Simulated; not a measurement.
# Se on Al(110), shortbridge start, 2x2 cell: photoemission fingerprints, part 2 of 5

Wanted: core-level shifts and unfolded surface bands for Se on Al(110), shortbridge start, 2x2 cell.

DFT, PBE, plane-wave PAW, default files, scalar-relativistic.

So far, work function, upper face (eV): step 2 (the clean face) 3.95.

## (3) Relaxing the atoms

System of this step: Al20Se. The cell holds 21 atoms: 1 Se and 20 Al. Cell: a = 8.080 Å, b = 5.713 Å, c = 22.563 Å, α = 90.0°, β = 90.0°, γ = 90.0°. It derives from Al. How the cell was made: adsorbate; added: Se; site: shortbridge; coverage 0.25 monolayer; cell: 2x2; on one face. Regions: ad, 1 atom (1 Se); L1, 4 atoms (4 Al); L2, 4 atoms (4 Al); L3, 4 atoms (4 Al); rest, 8 atoms (8 Al). Vacuum lies along c.

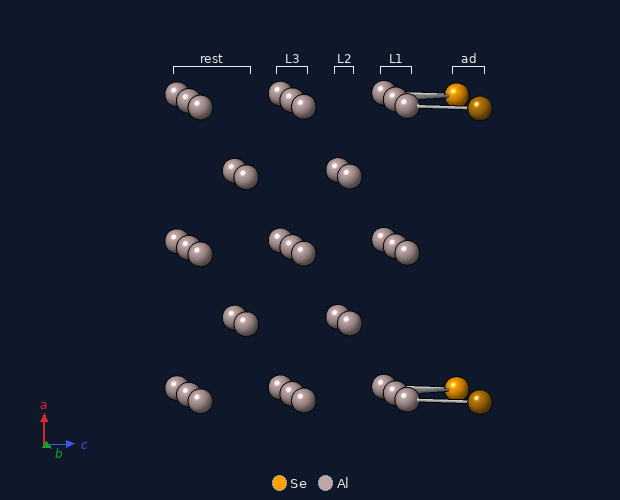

The cell of this step (selenium orange, aluminium light grey). Some periodic images of atoms are drawn too.

The cut or typed positions aren't at rest, and spectra shift with geometry, so the relaxation comes first. 12 atoms are held to stand for the bulk. A dipole correction cancels the field between unlike faces.

input.yaml reads:

```yaml
crystal:
  lattice:
    - [8.08, 0.0, 0.0]
    - [0.0, 5.713422792, 0.0]
    - [0.0, 0.0, 22.563422792]
  atoms:
    - { symbol: Se, position: [0.001375279, 0.25, 0.667603623] }
    - { symbol: Al, position: [0.0, 0.0, 0.585612516] }
    - { symbol: Al, position: [0.5, 0.0, 0.585612516] }
    - { symbol: Al, position: [0.0, 0.5, 0.585612516] }
    - { symbol: Al, position: [0.5, 0.5, 0.585612516] }
    - { symbol: Al, position: [0.25, 0.25, 0.522308481] }
    - { symbol: Al, position: [0.75, 0.25, 0.522308481] }
    - { symbol: Al, position: [0.25, 0.75, 0.522308481] }
    - { symbol: Al, position: [0.75, 0.75, 0.522308481] }
    - { symbol: Al, position: [0.0, 0.0, 0.459004447] }
    - { symbol: Al, position: [0.5, 0.0, 0.459004447] }
    - { symbol: Al, position: [0.0, 0.5, 0.459004447] }
    - { symbol: Al, position: [0.5, 0.5, 0.459004447] }
    - { symbol: Al, position: [0.25, 0.25, 0.395700412] }
    - { symbol: Al, position: [0.75, 0.25, 0.395700412] }
    - { symbol: Al, position: [0.25, 0.75, 0.395700412] }
    - { symbol: Al, position: [0.75, 0.75, 0.395700412] }
    - { symbol: Al, position: [0.0, 0.0, 0.332396377] }
    - { symbol: Al, position: [0.5, 0.0, 0.332396377] }
    - { symbol: Al, position: [0.0, 0.5, 0.332396377] }
    - { symbol: Al, position: [0.5, 0.5, 0.332396377] }
kpoints:
  mp_grid: { grid: [4, 6, 1] }
scf:
  occupations: { method: fermi_dirac, width: 0.05 }
  n_extra_bands: 16
hamiltonian:
  xc: pbe
  pseudopotentials: { kind: paw }
output:
  forces: true
  write_potential: true
  volumetric_format: []
efield:
  axis: 3
  dipole_correction: true
relax:
  f_tol: 0.03
  max_steps: 45
  constraints: [{ sites: [9, 10, 11, 12, 13, 14, 15, 16, 17, 18, 19, 20] }]
```

Command:

```
dft run input.yaml --threads 4 --pin off --max-ram 12288MiB --backend cpu --events-out ev --progress --plain --runs-dir out
```

Numbers of over 12 decimals in the logs are rounded to 6 here.

The log of the run:

```text
[...]
Crystal: 21 atoms, lattice volume = 1041.628 Å³
Basis set: ecut = 420 eV, 20471 PW (Γ), exchange–correlation on 120×80×320 points (8 copies of the dense FFT grid, shifted against one another)
Bands: 54, of which v1, the nominal top of the filled ones, is band 38 counted from 1 (37 counted from 0)
Symmetry: 2 space group operations
[...]
k-points: 12 of 24 (time reversal used)
[...]
SCF iter   1: F=—  HF=-16215.127834 eV  |F-HF|=—  |Δ(HF+E_count)|=         —  Δρ=1.62e-3  dr2=3.31e-1  ethr=1.77e-3  p=-0.179 e·Å  D=-3.11e-2 V/Å  ΔV_dip=0.70 eV  dr2_dipole=1.30e-1  V_vac-E_F(+/−)=4.64/3.94 eV  ⟨swp⟩=9.6  Hψ=3729  notcnv=0  defer=6
[...]
SCF iter   6: F=-16215.108757 eV  HF=-16215.108758 eV  |F-HF|=1.36e-6  |Δ(HF+E_count)|=   5.40e-7  Δρ=7.42e-6  dr2=2.24e-6  ethr=2.45e-8  p=-0.147 e·Å  D=-2.55e-2 V/Å  ΔV_dip=0.57 eV  dr2_dipole=4.65e-7  V_vac-E_F(+/−)=4.59/4.01 eV  ⟨swp⟩=11.8  Hψ=6002  notcnv=0
SCF 1 converged in 6 iterations: F = -16215.108757 eV  dr2 = 2.24e-6
[...]
relax step   1: F+E_penalty+E_count = -16215.10875660 eV  Δ(F+E_penalty+E_count) = +0.000e0 eV  max|allowed force component| = 8.172e-1 eV/Å  Δτ_max = 0.0000 Å  (6 SCF iters, dr2 threshold 2.25e-5 eV, accepted)
[...]
SCF iter   5: F=-16215.220267 eV  HF=-16215.220267 eV  |F-HF|=5.21e-8  |Δ(HF+E_count)|=   1.50e-5  Δρ=1.63e-5  dr2=5.94e-6  ethr=2.92e-8  p=-0.160 e·Å  D=-2.79e-2 V/Å  ΔV_dip=0.63 eV  dr2_dipole=3.43e-7  V_vac-E_F(+/−)=4.60/3.97 eV  ⟨swp⟩=12.8  Hψ=6223  notcnv=0
SCF 2 converged in 5 iterations: F = -16215.220267 eV  dr2 = 5.94e-6
relax step   2: F+E_penalty+E_count = -16215.22026717 eV  Δ(F+E_penalty+E_count) = -1.115e-1 eV  max|allowed force component| = 9.704e-2 eV/Å  Δτ_max = 0.1269 Å  (5 SCF iters, dr2 threshold 4.17e-5 eV, accepted)
SCF iter   1: F=—  HF=-16215.224539 eV  |F-HF|=—  |Δ(HF+E_count)|=         —  Δρ=3.34e-4  dr2=4.77e-3  ethr=5.24e-5  p=-0.160 e·Å  D=-2.79e-2 V/Å  ΔV_dip=0.63 eV  dr2_dipole=8.42e-5  V_vac-E_F(+/−)=4.60/3.97 eV  ⟨swp⟩=2.2  Hψ=1404  notcnv=0  defer=38
[...]
SCF iter   6: F=-16215.223936 eV  HF=-16215.223936 eV  |F-HF|=3.92e-8  |Δ(HF+E_count)|=   1.20e-7  Δρ=1.23e-6  dr2=3.69e-8  ethr=1.32e-10  p=-0.161 e·Å  D=-2.80e-2 V/Å  ΔV_dip=0.63 eV  dr2_dipole=4.87e-10  V_vac-E_F(+/−)=4.61/3.98 eV  ⟨swp⟩=11.8  Hψ=4947  notcnv=0
SCF 3 converged in 6 iterations: F = -16215.223936 eV  dr2 = 3.69e-8
relax step   3: F+E_penalty+E_count = -16215.22393639 eV  Δ(F+E_penalty+E_count) = -3.669e-3 eV  max|allowed force component| = 1.050e-2 eV/Å  Δτ_max = 0.0242 Å  (6 SCF iters, accepted)
NSCF: frozen V_eff on 12 k-points
the band table was solved once a step of the walk had ended and its energy, with any forces and stress, was formed, with the checks that follow a solve (4350 applications of the Hamiltonian). They found nothing against the state; the energy, forces and stress were not computed again (output.eigenvalues in the input reference)
[...]
SCF converged after 6 iterations
Free energy (F): -16215.223936 eV
[...]
Internal energy: -16215.148687 eV  (E = F + TS)
E sigma→0 (E₀):  -16215.186311 eV
Entropy (-TS):   -0.075250 eV (-3.583 meV/atom)
Fermi energy:    -0.038892 eV
Dipole field:    D = -0.027963 V/Å  (p = -0.160969 e·Å, saw-weighted, corrected)
Work function:   Φ+ = 4.6059 eV   Φ− = 3.9750 eV
[...]
--- Forces (eV/Å), atoms counted from 1 ---
  atom   1  Se    -0.00210523    -0.00000000     0.00588001
  atom   2  Al     0.00112721    -0.00498463    -0.01049909
  atom   3  Al     0.00008982     0.00833918     0.00347960
  atom   4  Al     0.00112721     0.00498463    -0.01049909
  atom   5  Al     0.00008982    -0.00833918     0.00347960
  atom   6  Al    -0.00570847     0.00000000    -0.00293394
  atom   7  Al     0.00544566    -0.00000000    -0.00332855
  atom   8  Al     0.00089845     0.00000000    -0.00746673
  atom   9  Al    -0.00071032     0.00000000    -0.00749497
  atom  10  Al    -0.00040468    -0.04999208    -0.03855020
  atom  11  Al     0.00015378    -0.02439021    -0.18746065
  atom  12  Al    -0.00040468     0.04999208    -0.03855020
  atom  13  Al     0.00015378     0.02439021    -0.18746065
  atom  14  Al    -0.01732037     0.00000000    -0.11880082
  atom  15  Al     0.01764997     0.00000000    -0.11781464
  atom  16  Al    -0.03259397     0.00000000    -0.15804982
  atom  17  Al     0.03277213     0.00000000    -0.15792281
  atom  18  Al    -0.00003923    -0.03139585     0.20385188
  atom  19  Al    -0.00009053     0.02871597     0.31317134
  atom  20  Al    -0.00003923     0.03139585     0.20385188
  atom  21  Al    -0.00009053    -0.02871597     0.31317134
  max |Σ_I F_I| component: 5.35e-5 eV/Å
--- Band table (eV; the first three rows and the last of 12) ---
  k-point 0: bands = [... 34 lower, -1.2887, -1.0833, -0.8078, -0.8058, 0.1134, 0.1976, 0.4139, 0.7093, ... 12 higher]
  k-point 1: bands = [... 34 lower, -0.8455, -0.7548, -0.5179, -0.4984, -0.3111, 0.0145, 0.2456, 0.3382, ... 12 higher]
  k-point 2: bands = [... 34 lower, -0.6601, -0.5783, -0.5230, -0.3477, -0.1791, 0.5767, 0.5931, 0.8350, ... 12 higher]
  k-point 11: bands = [... 34 lower, -0.6181, -0.5627, -0.2492, -0.1846, -0.0942, -0.0126, 0.6588, 1.2102, ... 12 higher]
--- Relaxed structure (3 steps of the walk, 3 accepted, 0 SCFs on fresh bases) ---
  F+E_penalty+E_count = -16215.22393639 eV   max|allowed force component| = 1.050e-2 eV/Å
  atoms:
    - { symbol: Se, position: [0.000955068, 0.250000, 0.666616] }
    - { symbol: Al, position: [-5.844726973030714e-5, -0.013651, 0.584677] }
    - { symbol: Al, position: [0.499930, 0.00153023, 0.581065] }
    - { symbol: Al, position: [-5.844726973030714e-5, 0.513651, 0.584677] }
    - { symbol: Al, position: [0.499930, 0.498470, 0.581065] }
    - { symbol: Al, position: [0.247482, 0.250000, 0.521394] }
    - { symbol: Al, position: [0.752518, 0.250000, 0.521428] }
    - { symbol: Al, position: [0.248892, 0.75, 0.524408] }
    - { symbol: Al, position: [0.751003, 0.75, 0.524418] }
    - { symbol: Al, position: [0.0, 0.0, 0.459004] }
    - { symbol: Al, position: [0.5, 0.0, 0.459004] }
    - { symbol: Al, position: [0.0, 0.500000, 0.459004] }
    - { symbol: Al, position: [0.5, 0.500000, 0.459004] }
    - { symbol: Al, position: [0.25, 0.250000, 0.395700412] }
    - { symbol: Al, position: [0.75, 0.250000, 0.395700412] }
    - { symbol: Al, position: [0.25, 0.75, 0.395700412] }
    - { symbol: Al, position: [0.75, 0.75, 0.395700412] }
    - { symbol: Al, position: [0.0, 0.0, 0.332396377] }
    - { symbol: Al, position: [0.5, 0.0, 0.332396377] }
    - { symbol: Al, position: [0.0, 0.500000, 0.332396377] }
    - { symbol: Al, position: [0.5, 0.500000, 0.332396377] }
```

Wall time 29 s (4 threads of Intel Xeon Platinum 8488C (Sapphire Rapids), shared host); peak memory 1.8 GiB; 1.9 min of CPU time.

Step by step:

```tsv
step	energy less that of the first step (eV)	largest force component (eV/Å)
1	0.0000	0.8172
2	-0.1115	0.0970
3	-0.1152	0.0105
```

The run keeps the 2 symmetry operations that it works with, so distortions that break them were not tested.

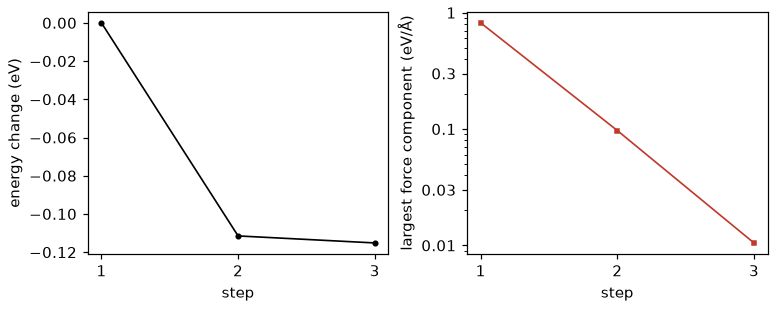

Energy and largest force along the relaxation.

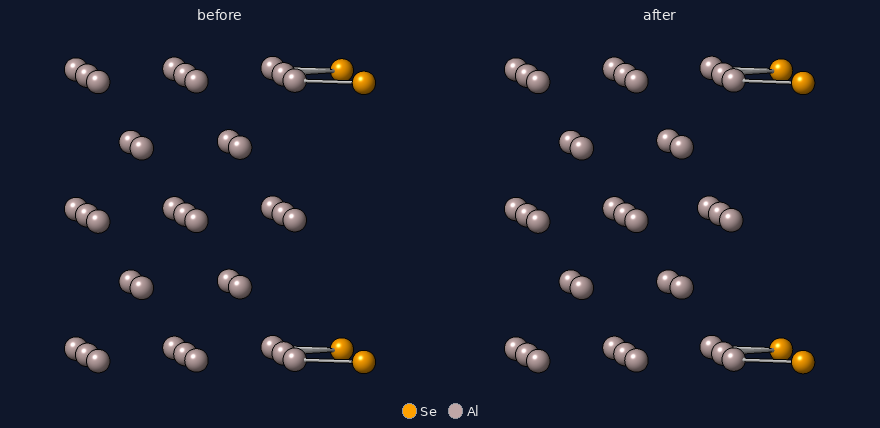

The structure before and after the relaxation, drawn at the same scale.

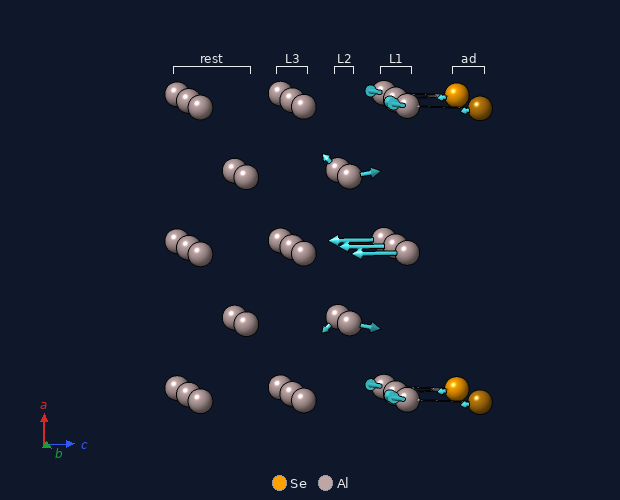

Displacements in the relaxation, exaggerated; the longest in the cell stands for 0.10 Å. Some periodic images of atoms are drawn too.

The atoms that moved most (Å):

```tsv
atom	dx	dy	dz	length
Al5	-0.001	-0.009	-0.103	0.103
Al3	-0.001	0.009	-0.103	0.103
Al2	0.000	-0.078	-0.021	0.081
Al4	0.000	0.078	-0.021	0.081
Al9	0.008	0.000	0.048	0.048
Al8	-0.009	0.000	0.047	0.048
Al6	-0.020	0.000	-0.021	0.029
Al7	0.020	0.000	-0.020	0.028
```

Final coordinates:

```cif
data_structure
_symmetry_space_group_name_H-M 'P 1'
_symmetry_Int_Tables_number 1
_cell_length_a 8.0800
_cell_length_b 5.7134
_cell_length_c 22.5634
_cell_angle_alpha 90.000
_cell_angle_beta 90.000
_cell_angle_gamma 90.000
_cell_volume 1041.63
loop_
_atom_site_label
_atom_site_type_symbol
_atom_site_fract_x
_atom_site_fract_y
_atom_site_fract_z
_atom_site_occupancy
Se1 Se 0.00096 0.25000 0.66662 1
Al2 Al 0.99994 0.98635 0.58468 1
Al3 Al 0.49993 0.00153 0.58107 1
Al4 Al 0.99994 0.51365 0.58468 1
Al5 Al 0.49993 0.49847 0.58107 1
Al6 Al 0.24748 0.25000 0.52139 1
Al7 Al 0.75252 0.25000 0.52143 1
Al8 Al 0.24889 0.75000 0.52441 1
Al9 Al 0.75100 0.75000 0.52442 1
Al10 Al 0.00000 0.00000 0.45900 1
Al11 Al 0.50000 0.00000 0.45900 1
Al12 Al 0.00000 0.50000 0.45900 1
Al13 Al 0.50000 0.50000 0.45900 1
Al14 Al 0.25000 0.25000 0.39570 1
Al15 Al 0.75000 0.25000 0.39570 1
Al16 Al 0.25000 0.75000 0.39570 1
Al17 Al 0.75000 0.75000 0.39570 1
Al18 Al 0.00000 0.00000 0.33240 1
Al19 Al 0.50000 0.00000 0.33240 1
Al20 Al 0.00000 0.50000 0.33240 1
Al21 Al 0.50000 0.50000 0.33240 1
```

Numbers from this step:

```
free energy               : -16215.2239 eV
energy at zero smearing   : -16215.1863 eV
smearing term TS          : 0.07525 eV
Fermi energy              : -0.03889 eV
symmetry operations       : 2
work function, upper face : 4.606 eV
work function, lower face : 3.975 eV
```

The relaxation ends 5.5 meV an atom lower, with a largest force component of 0.010 eV/Å on the free atoms. For the work function, upper face, step 2 gave 3.95 eV; this run, with 21 atoms, gives 4.61 eV (+17 %).

(Continued in part 3 of 5.)

[Logs are printed without paths, hosts, clocks, repeated set-up lines and the standing remarks that a program may print on its own settings, such as how far it seeks lower states.]

[Hosts, paths, dates, database ids (printed as entryN), source tags and the programs' standing remarks are cut or masked in the printed files.]

[Maps of the electrostatic potential energy from the program leave out the sawtooth potential of an applied field or a dipole correction, so their vacuum need not be flat; work functions include it.]
